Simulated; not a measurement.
**Single-point calculation, with input and output: InH**

- system: InH
- method: PBE/def2-TZVPP, RKS, core potentials def2-TZVPP

The geometry was optimised with PBE0/def2-SVP.

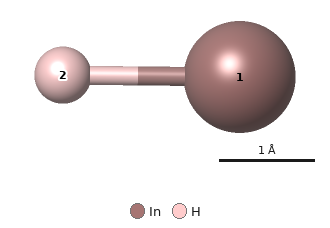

Fig. 1: The input geometry (ball-and-stick view, seen at a tilt; atoms are numbered from 1 in the order of the input). Sticks mark near contacts. Bond lengths as drawn: H–In 1.86 Å.

Key numbers:

| quantity | value |
| --- | --- |
| outcome | converged |
| total energy | −190.714629 hartree |
| basis functions | 64 |
| SCF solution under orbital rotations | stable |
| hardware | 1 thread of Arm Neoverse V2, 24 GiB of memory available, shared host |
| peak memory | 0.083 GiB |

The input:
```yaml
crystal:
  periodic: [false, false, false]
  atoms:
    - {symbol: In, position_ang: [0.388747, 0.581539, 0.278962]}
    - {symbol: H, position_ang: [1.250153, -1.043039, 0.575238]}
basis:
  gaussian:
    orbitals: def2-TZVPP
hamiltonian:
  xc: pbe
```

Launch command:
```bash
dft run in.yaml --threads 1 --pin off --max-ram 3480MiB --events-out events.jsonl --progress --plain --runs-dir runs
```

Output:
```
Functional definition: PBE
  name "PBE"
  parameter kappa = 0.804
  parameter beta = 0.06672455060314922
  exchange = pbe_x(kappa = kappa, mu = beta*pi^2/3)
  correlation = pbe_c(beta = beta)
447 factors; their error is unknown
mean field evaluation 1: about -5188.5889 eV, gradient 1.6e1 eV
mean field evaluation 2: about -5188.0796 eV, gradient 1.9e1 eV
mean field evaluation 4: about -5189.6117 eV, gradient 5.8e-1 eV
mean field evaluation 8: about -5189.6094 eV, gradient 1.5e-1 eV
mean field -5189.60940658 eV, -190.7146280482 hartree, gradient 2.0e-5 eV, S^2 0.000000; 0 other end points of the search recorded, 0 dependent functions left out
reference -5189.60944585 eV, -190.7146294915 hartree; 11, 11 occupied and 53, 53 virtual orbitals, 447 factors
Total energy: -5189.60944585 eV, -190.7146294915 hartree
```

The run behind this (2 atoms in its input) took 0.48 s on one thread of Arm Neoverse V2. The machine was shared with other jobs. The program was a development build.
